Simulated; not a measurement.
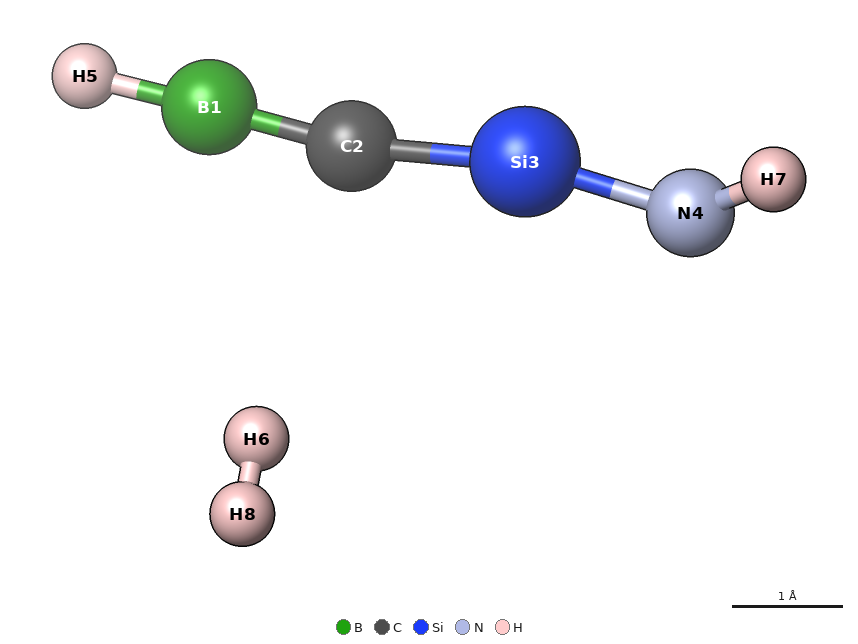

Orthographic view. Depth is shown by fading: the farther an atom, the more it takes the colour of the background. Computed geometry: PBE-D4/def2-SVP optimisation. No frequency run is at hand to confirm it as a minimum.

Write the connection table.

B1: C2, H5
C2: B1, Si3
Si3: C2, N4
N4: Si3, H7
H5: B1
H6: H8
H7: N4
H8: H6

Cost: the calculation behind this (8 atoms in its input) took 49 s of wall time on 2 threads of Intel Xeon 6975P-C. The host was shared, so the time is rough. The program was a development build.
